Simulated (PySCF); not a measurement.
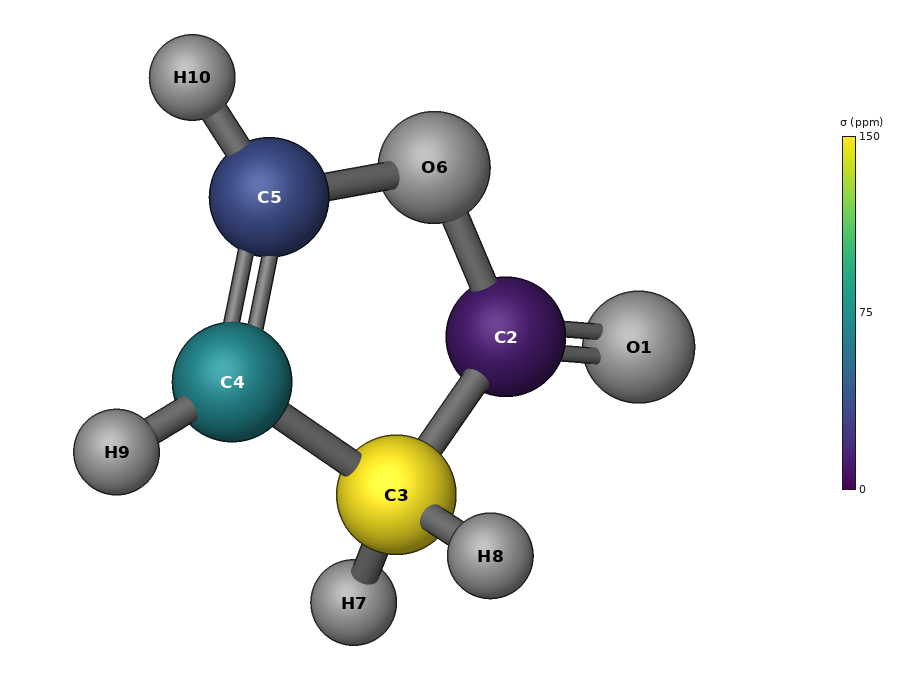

Atoms are coloured by their isotropic NMR shieldings (C only, the others grey). Geometry: a frame of a GFN2-xTB molecular-dynamics simulation, not a minimum. Properties computed with GIAO PBE0/pcSseg-1 NMR shielding, non-relativistic, gas phase (PySCF 2.14.0).

List the isotropic NMR shieldings of the C atoms.

```json
{"atom": "C2", "σ (ppm)": "11.4"}
{"atom": "C3", "σ (ppm)": "149.5"}
{"atom": "C4", "σ (ppm)": "69.7"}
{"atom": "C5", "σ (ppm)": "34.8"}
```

The PBE0/pcSseg-1 NMR shielding run behind this (10 atoms in its input) took 22 s on one thread (processor not recorded).
